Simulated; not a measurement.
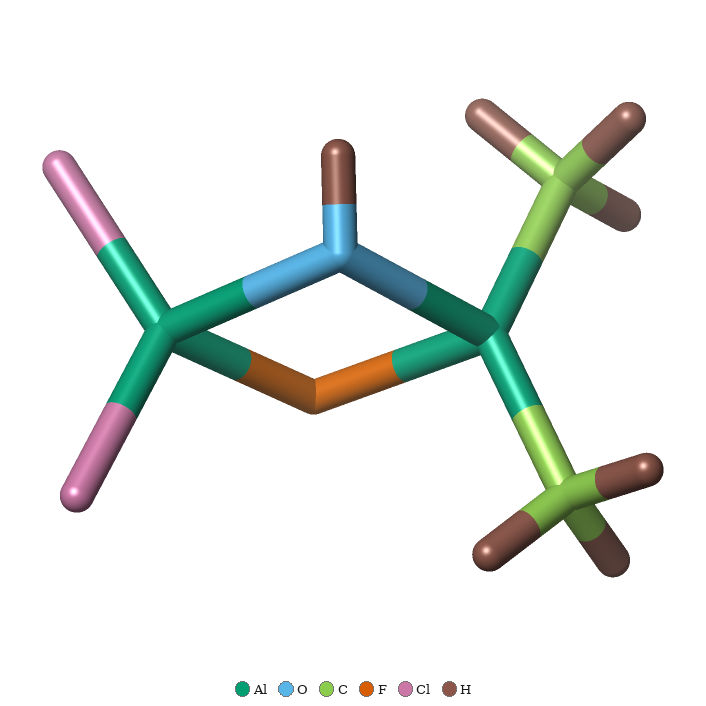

(Drawn from a calculation with the program.)

A stick model of a molecule. Every bond is drawn as one stick, whatever its order.

Geometry: start.

Question: What is the molecular formula?

Answer: C₂H₇Al₂Cl₂FO, 15 atoms: 2 carbon, 7 hydrogen, 2 aluminium, 2 chlorine, 1 fluorine and 1 oxygen.

Question: Count the bonded pairs by element.

Answer: 6 C–H, 2 Al–O, 2 C–Al, 2 Al–Cl, 2 Al–F, 1 O–H. Sticks follow a distance rule.

The PBE0-D4/def2-SVP run behind this (15 atoms in its input) needed 2.2 min of wall time on one NVIDIA H100 GPU, with 4 threads of AMD EPYC 7R13. The host and GPU were shared with other jobs. The program was a development build.
